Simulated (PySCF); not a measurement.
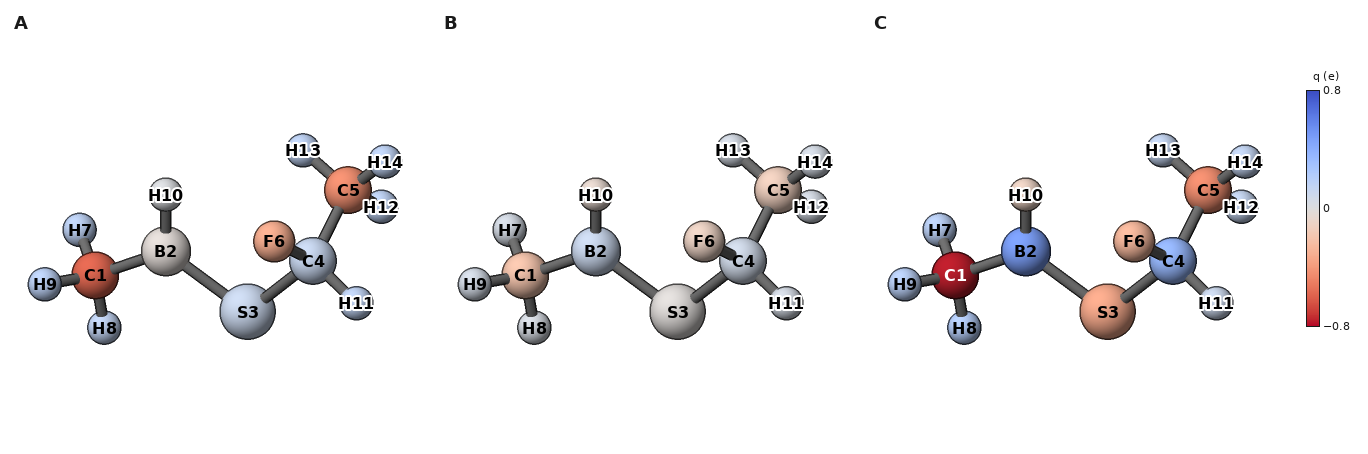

Atomic charges of one calculation by 3 schemes, on one colour scale. The computed structure is the end point of a GFN2-xTB optimisation. No frequency run is at hand to confirm it as a minimum. Computed with PBE0/pcSseg-1 (PySCF 2.14.0).

The schemes are ESP-fitted, Hirshfeld, IAO. Which panel shows which?

Answer. A IAO, B Hirshfeld, C ESP-fitted.

List the charges (e), one line for each set of equivalent atoms.

| atom | IAO | Hirshfeld | ESP-fitted |
| --- | --- | --- | --- |
| C1 | −0.57 | −0.20 | −0.76 |
| B2 | −0.03 | 0.10 | 0.47 |
| S3 | 0.10 | −0.02 | −0.33 |
| C4 | 0.11 | 0.07 | 0.35 |
| C5 | −0.44 | −0.13 | −0.44 |
| F6 | −0.31 | −0.10 | −0.26 |
| H7 | 0.17 | 0.05 | 0.18 |
| H8 | 0.15 | 0.03 | 0.21 |
| H9 | 0.17 | 0.05 | 0.19 |
| H10 | 0.02 | −0.06 | −0.10 |
| H11 | 0.16 | 0.05 | 0.10 |
| H12 | 0.16 | 0.05 | 0.13 |
| H13 | 0.16 | 0.05 | 0.14 |
| H14 | 0.16 | 0.05 | 0.14 |

The geometry is semi-empirical. Around B such bond lengths and angles can be off by a tenth of an ångström or more and by several degrees, and values that hang on the shape move with them.

Cost: the PBE0/pcSseg-1 NMR shielding run behind this (14 atoms in its input) needed 20 s of wall time on one thread of Arm Neoverse V2, with a peak memory of 0.7 GiB. The host was shared, so the time is rough.
